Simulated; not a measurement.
AlSiH$_{4}$Cl$_{2}$: several calculations on one system

**1. Relaxation**

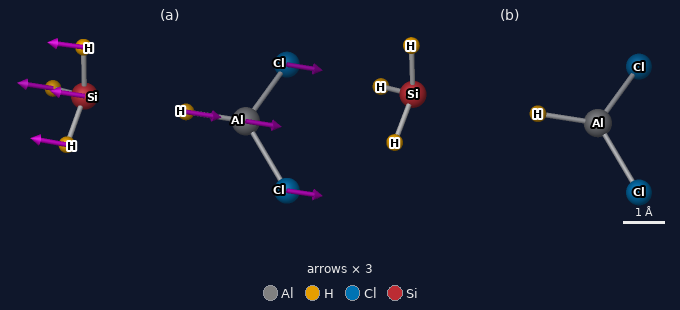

The structure of AlSiH$_{4}$Cl$_{2}$ (multiplicity 2) before (left) and after (right) a relaxation, at one scale. The purple arrows give the displacements, magnified 3 times.

Style: ball-and-stick. Shown at a tilt.

The run was meant to prepare an end point of a later path (reaction) calculation, from a guessed geometry; whether the relaxed structure still is that end point isn't judged here.

Level of theory: UKS PBE0-D4/6-31G* in the program. (collinear spin; force threshold 0.03 eV/Å; at most 50 steps)

### Summarise the run.

Over 4 accepted moves (5 points after the start) the energy falls by 0.65 kcal/mol. Largest force component: 0.26 eV/Å at the start, 0.0084 eV/Å at the end. The line search rejected the trial step at point 3 of the run, counted from 0. The largest move after the best rigid fit is that of an H atom, 0.32 Å. Largest moves by element: H 0.32 Å, Cl 0.32 Å, Al 0.31 Å, Si 0.30 Å. The run took 25 s on 2 threads of Intel(R) Xeon(R) Platinum 8375C CPU @ 2.90GHz (Ice Lake), on a shared host, peak memory 0.27 GiB.

Limits of the set-up: the start holds two separate molecules, 2.7 Å apart at their closest, whose relative position is a soft coordinate.

**2. Relaxation**

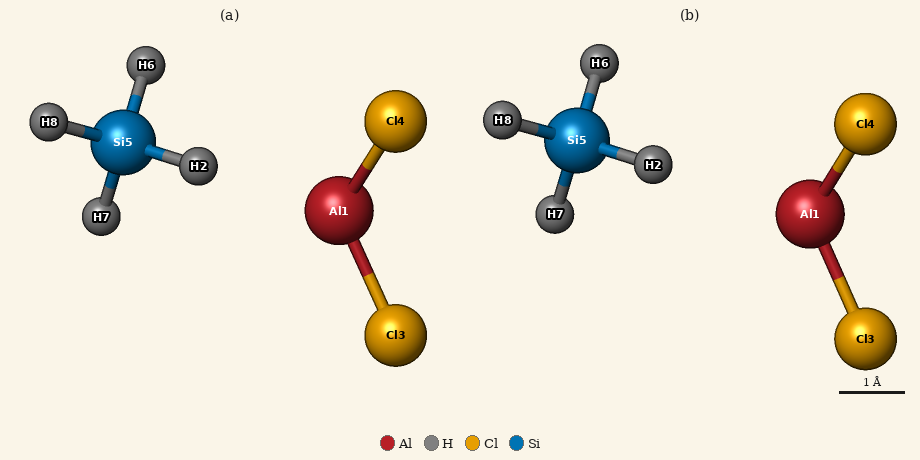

The structure of AlSiH$_{4}$Cl$_{2}$ (multiplicity 2) before (left) and after (right) a relaxation, at one scale.

A ball-and-stick model, seen from a free direction.

The run was meant to prepare an end point of a later path (reaction) calculation, from a guessed geometry; whether the relaxed structure still is that end point isn't judged here.

Method: UKS PBE0-D4/6-31G*.

Input
```yaml
crystal:
  periodic: [false, false, false]
  atoms:
    - { symbol: Al, position_ang: [0.000203, -8.6e-05, -0.453329] }
    - { symbol: H, position_ang: [0.000771, -0.000116, 2.309984] }
    - { symbol: Cl, position_ang: [1.806707, 7.9e-05, -1.563627] }
    - { symbol: Cl, position_ang: [-1.80705, 8.7e-05, -1.562372] }
    - { symbol: Si, position_ang: [0.000167, -3.6e-05, 3.78553] }
    - { symbol: H, position_ang: [-0.760367, -1.183732, 4.268285] }
    - { symbol: H, position_ang: [1.404986, -0.066336, 4.26958] }
    - { symbol: H, position_ang: [-0.645419, 1.250141, 4.268148] }
magnetization:
  spin_polarized: true
  initial_magnetization: 1
basis:
  gaussian: { orbitals: "6-31G*" }
hamiltonian:
  xc: pbe0
  dispersion: d4
relax:
  f_tol: 0.03
  max_steps: 50
```

Command:
```bash
dft run input.yaml --threads 2 --pin off --max-ram 3072MiB --backend cpu --events-out ev --progress --plain --runs-dir out
```

Describe what moved and what it gained.

Al1 moves most after the best rigid fit: 0.22 Å. Largest moves by element: Al 0.22 Å, Cl 0.19 Å, H 0.13 Å, Si 0.12 Å. Some distances before and after: H2–Si5 1.476 → 1.495 Å, Al1–Cl3 2.120 → 2.114 Å. The energy falls by 1.47 kJ/mol in 2 geometry steps. The largest force component goes from 0.48 to 0.012 eV/Å.

Limits of the set-up: the start holds two separate molecules, 2.8 Å apart at their closest, whose relative position is a soft coordinate.

**3. Path**

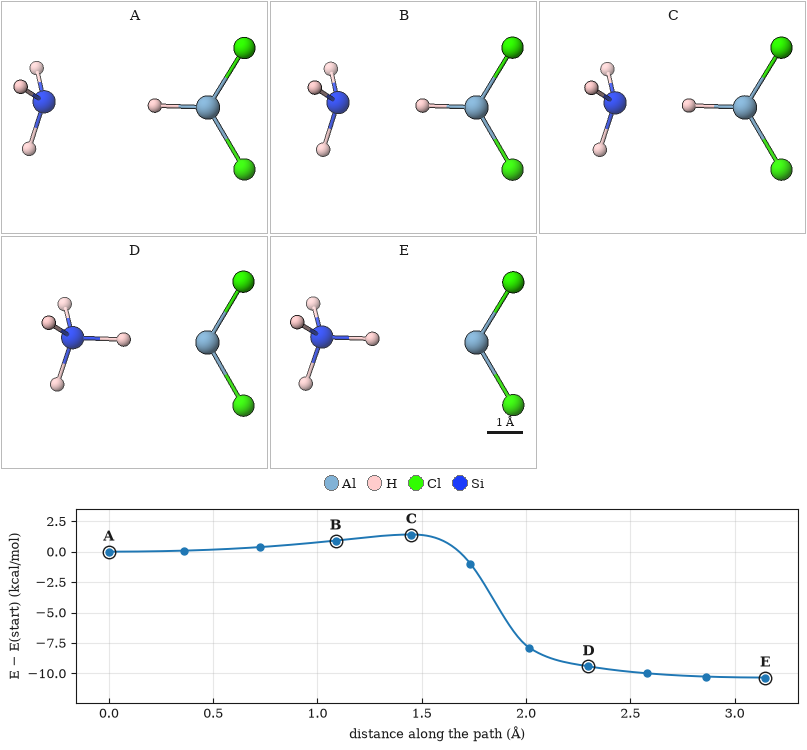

NEB run on AlSiH4Cl2 (multiplicity 2), made up at the start of AlHCl$_{2}$ and SiH₃. Images are numbered from 0 (start) to 10 (end). Frames A to E are images 0, 3, 4, 7, 10. Style: ball-and-stick. Shown at a tilt.

Computed with UKS PBE0-D4/6-31G*. Set-up: 9 movable images; climbing image; force threshold 0.05 eV/Å; iteration limit 48; starting path through a guess of the saddle point.

Question: Describe the mechanism and the energy profile.

Answer: The energy climbs by 1.4 kcal/mol to image 4 and then falls by 11.8 kcal/mol, so the end point sits at −10.3 kcal/mol. A hydrogen atom shifts from one atom to another. Breaking: Al–H (1.57 → 3.08 Å). Forming: H–Si (3.28 → 1.49 Å). The band converged in 8 iterations. The largest component of the band force went from 2.1 to 0.03 eV/Å. The climbing image converged on the top of the path. Its vibrational analysis gives 2 imaginary modes over 30i cm⁻¹, so it isn't confirmed as a transition state.

Limits of the set-up: the start holds two separate molecules, 3.3 Å apart at their closest, whose relative position is a soft coordinate.

Cost: 4.7 min on 2 threads of Intel(R) Xeon(R) Platinum 8375C CPU @ 2.90GHz (Ice Lake), on a shared host, peak memory 0.28 GiB.
